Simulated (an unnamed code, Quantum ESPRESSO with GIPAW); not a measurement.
# Melt-quench, DFT and GIPAW on a model thiosilicate glass, part 2 of 2

LAMMPS, the unnamed code and Quantum ESPRESSO with GIPAW; PBE.

So far. Step 1 (Electric field gradients): The largest coupling is 27.3 MHz, on S15 (bridging Si-S-Si).

## (3) Shieldings

Level of this step: DFT, PBE, plane-wave PAW (pslibrary 1.0.0 recipes), scalar-relativistic, GIPAW shieldings (Quantum ESPRESSO with GIPAW).

Linear response to a magnetic field of long wavelength gives the induced current, and from it the shielding tensor of every atom at once.

nmr.in reads:

```
&inputgipaw
  job = 'nmr'
  prefix = 'x'
  tmp_dir = './tmp/'
  restart_mode = 'from_scratch'
  verbosity = 'low'
  q_gipaw = 0.01
  spline_ps = .true.
  conv_threshold = 1.0d-12
  use_nmr_macroscopic_shape = .false.
  pawproj(1) = .true.
  pawproj(2) = .true.
  pawproj(3) = .true.
/
```

Started as:

```console
mpirun -np 4 gipaw.x -in nmr.in > nmr.out
```

The program printed:

```text
[banner, memory and clock lines left out]
[a note of our patched build left out]

     Parallelizing q-star over 1 images

     IMPORTANT: XC functional enforced from input :
     Exchange-correlation= PBE
                           (   1   4   3   4   0   0   0)
     Any further DFT definition will be discarded
     Please, verify this is what you really want

[...]
alpha_pv=     90.2251 eV

     spline_ps is .false., expect some extrapolation errors

     q-space interpolation up to    60.00 Rydberg

     GIPAW job: nmr
     NMR macroscopic correction: no
[...]
Computing the magnetic susceptibility     isolve=0    ethr=  0.1000E-11
     Starting from scratch
     k-point #    1 of     4      pool #  1
[...]
End of magnetic susceptibility calculation

     f-sum rule (1st term):
          -147.2350          0.0044          0.0073
             0.0080       -147.1376          0.0100
             0.0082          0.0080       -147.1471

     f-sum rule (2nd term):
            -1.9778         -0.0032          0.0067
            -0.0037         -1.9771         -0.0070
             0.0066         -0.0078         -2.0061

     f-sum rule (should be  -149.1469):
          -149.2127          0.0012          0.0140
             0.0043       -149.1148          0.0030
             0.0148          0.0002       -149.1532

[... susceptibilities left out ...]
     Contributions to the NMR chemical shifts: -------------------------------

     Macroscopic shape contribution in ppm:                    0.00
             0.0000          0.0000          0.0000
             0.0000          0.0000          0.0000
             0.0000          0.0000          0.0000

     Core contribution in ppm:

     Atom  1  Si  pos: (  0.413419  0.479529  0.125599)  core sigma:         837.79
     Atom  2  Si  pos: (  0.136582  0.709146  0.377864)  core sigma:         837.79
     Atom  3  Si  pos: (  0.971702  0.324819  0.609629)  core sigma:         837.79
     Atom  4  Si  pos: (  0.411132  0.928328  0.582708)  core sigma:         837.79
     Atom  5  Si  pos: (  0.269697  0.209427  0.839787)  core sigma:         837.79
     Atom  6  Si  pos: (  0.930664  0.869614  0.140533)  core sigma:         837.79
     Atom  7  Si  pos: (  0.712993  0.182695  0.257215)  core sigma:         837.79
     Atom  8  Si  pos: (  0.855261  0.535595  0.944255)  core sigma:         837.79
     Atom  9  Li  pos: (  0.736373  0.846963  0.554757)  core sigma:           0.00
     Atom 10  Li  pos: (  0.525681  0.892838  0.926828)  core sigma:           0.00
     Atom 11  S   pos: (  0.174041  0.483697  0.482533)  core sigma:         979.79
     Atom 12  S   pos: (  0.178251  0.056040  0.108178)  core sigma:         979.79
     Atom 13  S   pos: ( -0.101209  0.764194  0.306106)  core sigma:         979.79
     Atom 14  S   pos: (  0.065000  0.177345  0.704596)  core sigma:         979.79
     Atom 15  S   pos: (  0.766845  0.013072  0.060363)  core sigma:         979.79
[...]
Atom 27  S   pos: (  1.010101  0.730171  0.898007)  core sigma:         979.79

     Bare contribution in ppm:

     Atom  1  Si  pos: (  0.413419  0.479529  0.125599)  bare sigma:         -27.98
[...]
Atom  2  Si  pos: (  0.136582  0.709146  0.377864)  bare sigma:         -28.46
[...]
Atom  3  Si  pos: (  0.971702  0.324819  0.609629)  bare sigma:         -27.19
[...]
Atom  4  Si  pos: (  0.411132  0.928328  0.582708)  bare sigma:         -28.50
[...]
Atom  5  Si  pos: (  0.269697  0.209427  0.839787)  bare sigma:         -27.82
[...]
Atom  6  Si  pos: (  0.930664  0.869614  0.140533)  bare sigma:         -29.39
[...]
Atom  7  Si  pos: (  0.712993  0.182695  0.257215)  bare sigma:         -25.63
[...]
Atom  3  Si  pos: (  0.971702  0.324819  0.609629)  Total sigma:         326.64
[...]
Si      3    anisotropy:     72.79    eta:    0.4630
[...]
Atom  4  Si  pos: (  0.411132  0.928328  0.582708)  Total sigma:         318.99
[...]
Si      4    anisotropy:    136.70    eta:    0.1936
[...]
Atom  5  Si  pos: (  0.269697  0.209427  0.839787)  Total sigma:         316.62
[...]
Si      5    anisotropy:     51.93    eta:    0.9340
[...]
Atom  6  Si  pos: (  0.930664  0.869614  0.140533)  Total sigma:         303.28
[...]
Si      6    anisotropy:     52.40    eta:    0.7021
[...]
Atom  7  Si  pos: (  0.712993  0.182695  0.257215)  Total sigma:         396.30
[...]
Si      7    anisotropy:   -185.36    eta:    0.3691
[...]
Atom  8  Si  pos: (  0.855261  0.535595  0.944255)  Total sigma:         315.98
[...]
Si      8    anisotropy:     66.84    eta:    0.8702
[...]
Atom  9  Li  pos: (  0.736373  0.846963  0.554757)  Total sigma:          80.81
[...]
Li      9    anisotropy:     10.10    eta:    0.4339
[...]
Atom 10  Li  pos: (  0.525681  0.892838  0.926828)  Total sigma:          81.32
[...]
Li     10    anisotropy:      4.75    eta:    0.3171
[...]
Atom 11  S   pos: (  0.174041  0.483697  0.482533)  Total sigma:         445.88
[...]
S      11    anisotropy:   -181.61    eta:    0.8143
[...]
Atom 12  S   pos: (  0.178251  0.056040  0.108178)  Total sigma:         394.68
[...]
S      12    anisotropy:   -119.16    eta:    0.4930
[...]
Atom 13  S   pos: ( -0.101209  0.764194  0.306106)  Total sigma:         439.68
[...]
S      13    anisotropy:   -143.17    eta:    0.4836
[...]
Atom 14  S   pos: (  0.065000  0.177345  0.704596)  Total sigma:         462.53
[...]
S      14    anisotropy:    -30.85    eta:    0.4237
[...]
Atom 15  S   pos: (  0.766845  0.013072  0.060363)  Total sigma:         265.33
[...]
S      15    anisotropy:   -406.90    eta:    0.2973
[...]
Atom 16  S   pos: (  0.300179  0.699661  0.191698)  Total sigma:         332.26
[...]
S      16    anisotropy:    209.67    eta:    0.9084
[...]
Atom 17  S   pos: (  0.511212  0.739484  0.691083)  Total sigma:         457.69
[...]
S      17    anisotropy:     68.05    eta:    0.0462
[...]
Atom 18  S   pos: (  0.842774  0.151955  0.475867)  Total sigma:         290.28
[...]
S      18    anisotropy:   -329.82    eta:    0.5131
[...]
Atom 19  S   pos: (  0.583050 -0.041439  0.346973)  Total sigma:         159.87
[...]
S      19    anisotropy:    303.36    eta:    0.1226
[...]
Atom 20  S   pos: (  0.469892  0.275218  0.256054)  Total sigma:         394.58
[...]
S      20    anisotropy:   -104.45    eta:    0.4451
[...]
Atom 21  S   pos: (  0.304359  0.452973  0.877848)  Total sigma:         372.57
[...]
S      21    anisotropy:   -136.33    eta:    0.7957
[...]
Atom 22  S   pos: (  0.167844  0.913334  0.515190)  Total sigma:         377.67
[...]
S      22    anisotropy:    130.29    eta:    0.5227
[...]
Atom 23  S   pos: (  0.655314  0.650049  1.036947)  Total sigma:         465.11
[...]
S      23    anisotropy:    169.56    eta:    0.6957
[...]
Atom 24  S   pos: (  0.786731  0.454826  0.715390)  Total sigma:         418.34
[...]
S      24    anisotropy:    -93.54    eta:    0.4216
[...]
Atom 25  S   pos: (  0.894161  0.355025  0.170551)  Total sigma:         294.35
[...]
S      25    anisotropy:   -314.20    eta:    0.4856
[...]
Atom 26  S   pos: (  0.477457  0.137595  0.717590)  Total sigma:         409.36
[...]
S      26    anisotropy:    120.68    eta:    0.7089
[...]
Atom 27  S   pos: (  1.010101  0.730171  0.898007)  Total sigma:         375.09
[...]
S      27    anisotropy:    -82.50    eta:    0.7210
[...]
```

Hardware: 4 MPI ranks of Arm Neoverse V1, shared host.

This build of gipaw.x prints that it isn't audited and that its numbers are no references by themselves.

The f-sum rule, a check on cutoff and mesh, is missed by at most 0.066 electrons on its diagonal, or 0.002 an atom.

## (4) Sites, surroundings and shifts

A spectrum shows classes of sites and no single atoms, so each atom is labelled by its neighbours.

Shifts follow from reference lines fitted to measured solids with this functional and these files. 7Li: δ = (88.02 − σ), zero at aqueous Li+, fitted to 7 measured sites in Li2CO3, Li2O, Li2S, Li2Si2O5, Li3PO4, LiF and SrLi2SiO4, with a scatter of 0.56 ppm (standard error over the points kept). Those crystals were relaxed in atoms and cell by the unnamed code on the PAW set used for this model (soft_1). The σ that goes into the line is σ_iso plus the shape term of a spherical sample, 8.1 ppm here. Of the shifts, all of 7Li (fitted from -0.65 to 2.8 ppm) lie beyond the fitted range, where the error can exceed the scatter.

The shieldings hold no macroscopic shape term. Neighbours count within bond cut-offs, each next neighbour once, also across a shared edge; Qn counts bridges to any network cation, and angles are those at anions between two network cations; modifiers count anions within a fixed reach (Li 2.6, Na and Ca 3.0, Sr 3.2, Ba 3.4, K 3.45 Å to O), and bonds to H stay out of an anion's mean; (×n) marks like atoms. Qn is a tetrahedron with n bridging anions; a number in brackets is a coordination number. C_Q is for 7Li and 33S.

```csv
atom,surroundings,further,mean bond (Å),bridge angle (°),σ_iso (ppm),span (ppm),δ_iso (ppm),C_Q (MHz),η_Q
Si1,Q4,next 4 Si,2.152,118,316.0,163.3,-,-,-
Si2,Q4,next 4 Si,2.144,112,311.4,94.6,-,-,-
Si3,Q4,next 4 Si,2.142,119,326.6,84.0,-,-,-
Si4,Q3,next 3 Si,2.145,117,319.0,145.5,-,-,-
Si5,Q4,next 4 Si,2.145,115,316.6,68.1,-,-,-
Si6,Q4,next 4 Si,2.163,107,303.3,64.7,-,-,-
Si7,Si[5],next 5 Si,2.261,120,396.3,208.2,-,-,-
Si8,Q4,next 4 Si,2.140,111,316.0,86.2,-,-,-
Li9,Li[4],-,2.501,-,80.81,11.6,-0.91,0.152,0.55
Li10,Li[5],-,2.597,-,81.32,5.2,-1.42,-0.119,0.98
S11,bridging Si-S-Si,-,2.140,117,445.9,230.9,-,23.8,0.81
S12,bridging Si-S-Si,-,2.171,109,394.7,138.7,-,24.7,0.86
S13,bridging Si-S-Si,near 1 Li,2.183,103,439.7,166.2,-,25.9,0.66
S14,bridging Si-S-Si,-,2.126,121,462.5,35.2,-,23.3,0.96
S15,bridging Si-S-Si,near 1 Li,2.209,110,265.3,447.2,-,27.3,0.64
S16,bridging Si-S-Si,near 1 Li,2.158,121,332.3,273.2,-,23.9,0.89
S17,non-bridging Si-S,near 2 Li,2.051,-,457.7,69.1,-,-17.17,0.19
S18,bridging Si-S-Si,near 1 Li,2.182,129,290.3,386.2,-,23.7,0.95
S19,bridging Si-S-Si,near 1 Li,2.249,127,159.9,315.8,-,-19.22,0.91
S20,bridging Si-S-Si,-,2.179,120,394.6,120.0,-,-23.7,0.91
S21,bridging Si-S-Si,-,2.139,114,372.6,172.5,-,23.8,0.83
S22,bridging Si-S-Si,-,2.144,109,377.7,153.0,-,22.0,0.87
S23,bridging Si-S-Si,near 1 Li,2.131,115,465.1,208.9,-,22.9,0.68
S24,bridging Si-S-Si,-,2.148,110,418.3,106.7,-,23.6,0.73
S25,bridging Si-S-Si,-,2.187,115,294.3,365.1,-,25.5,0.75
S26,bridging Si-S-Si,near 1 Li,2.184,116,409.4,149.2,-,-20.7,1.00
S27,bridging Si-S-Si,-,2.160,106,375.1,102.3,-,24.0,0.82
```

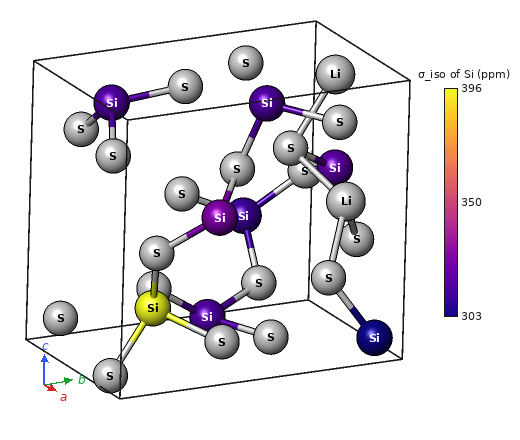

The Si atoms coloured by σ_iso. Bonds to atoms that aren't drawn are left out. Some periodic images of atoms are drawn too.

Gathered by surroundings (P_Q = |C_Q| (1 + η²/3)^½):

```csv
nucleus,surroundings,atoms,scale,mean (ppm),range (ppm),mean P_Q (MHz)
29Si,Q4,6,σ_iso,315.0,303.3 to 326.6,-
29Si,Q3,1,σ_iso,319.0,-,-
29Si,Si[5],1,σ_iso,396.3,-,-
7Li,Li[4],1,δ_iso,-0.91,-,0.160
7Li,Li[5],1,δ_iso,-1.42,-,0.136
33S,bridging Si-S-Si,16,σ_iso,368.6,159.9 to 465.1,26.18
33S,non-bridging Si-S,1,σ_iso,457.7,-,17.28
```

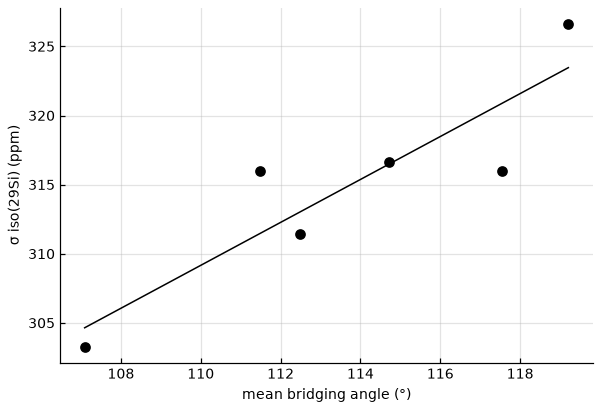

σ_iso of the Q4 sites against their mean bridging angle, with a straight-line fit.

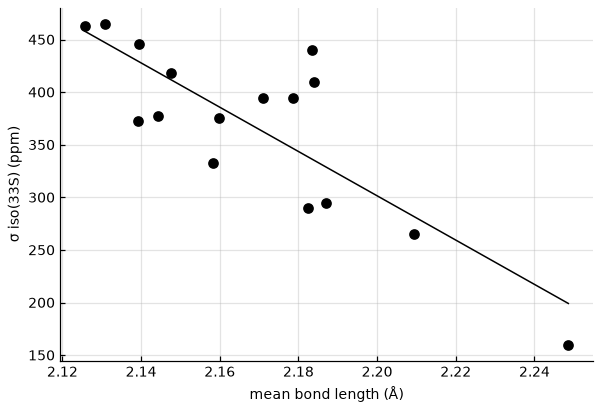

σ_iso of the bridging Si-S-Si sites against their mean bond length, with a straight-line fit.

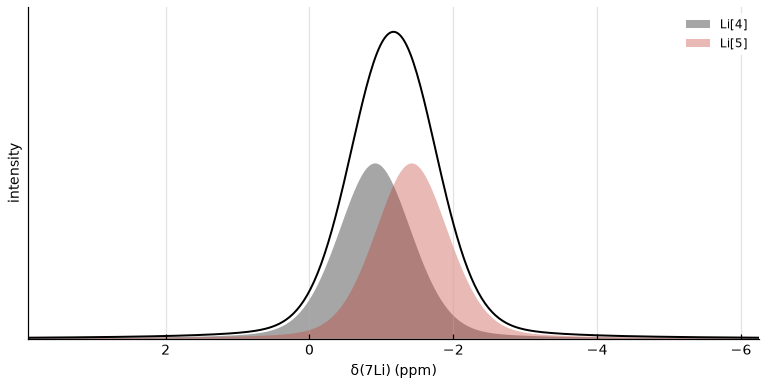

Simulated spectrum: 7Li fast MAS, 20 T (331.0 MHz), central transition to second order, lines broadened by 1.2 ppm; rigid lattice, with dipolar and J couplings and satellite transitions left out. Well-separated maxima, weaker and overlapping ones left out (ppm: height): -1.18: 1.00.

## (5) What came out

| Item | Value |
| --- | --- |
| non-bridging anions per network cation | 0.12 |
| 29Si in Q4 | 6 atoms, mean σ_iso 315.0 ppm |
| 29Si in Q3 | 1 atom, mean σ_iso 319.0 ppm |
| 29Si, Si with 5 neighbours | 1 atom, mean σ_iso 396.3 ppm |
| 7Li, Li with 4 neighbours | 1 atom, mean δ_iso -0.91 ppm, mean P_Q 0.16 MHz |
| 7Li, Li with 5 neighbours | 1 atom, mean δ_iso -1.42 ppm, mean P_Q 0.14 MHz |
| 33S, bridging Si-S-Si | 16 atoms, mean σ_iso 368.6 ppm, mean P_Q 26.18 MHz |
| 33S, non-bridging Si-S | 1 atom, mean σ_iso 457.7 ppm, mean P_Q 17.28 MHz |

What this shows: The 27 atoms fall into 7 classes of surroundings; 29Si covers σ_iso 303.3 to 396.3 ppm over Q4, Q3 and Si[5]. The mean 29Si shift (read from the shieldings) doesn't fall clearly at every step from Q3 to Q4 here (+4.0 ppm per bridge), as the usual order would have it; the classes hold few atoms. Over the 6 sites of class Q4, σ_iso rises with the mean bridging angle, by 1.6 ppm for each degree (correlation +0.89; few points, so a rough guide). Over the 16 sites of class bridging Si-S-Si, σ_iso falls with the mean bond length, by 21 ppm for each 0.01 Å (correlation -0.82). Not shown: 2 further runs without a result: gipaw.x (xc lda) stopped with an error; gipaw.x (xc lda) reached its time limit. A cell this small, quenched at 20 K/ps, samples local units but gives no reliable shares of them. Strain and the lack of motion tend to raise the couplings of tetrahedral and modifier sites above measured ones. The network was inherited from an oxide model and only relaxed after the swap, so homopolar bonds and edge-sharing tetrahedra are likely too rare. The k mesh (2×2×2, shifted) is coarse and was not converged for this cell.

[Banner, clock, file and message-heading lines were taken out of the pw.x and gipaw.x logs.]

[Logs are printed without paths, hosts, clocks, repeated set-up lines and the standing remarks that a program may print on its own settings, such as how far it seeks lower states.]

[Hosts, paths, dates, database ids (printed as entryN), source tags and the programs' standing remarks are cut or masked in the printed files.]

[Where a shifted k mesh is named, it is that of the shielding runs; field gradients and relaxations by the unnamed code can have run on the unshifted mesh.]

[This study's Quantum ESPRESSO runs used a patched development version (8.0dev).]
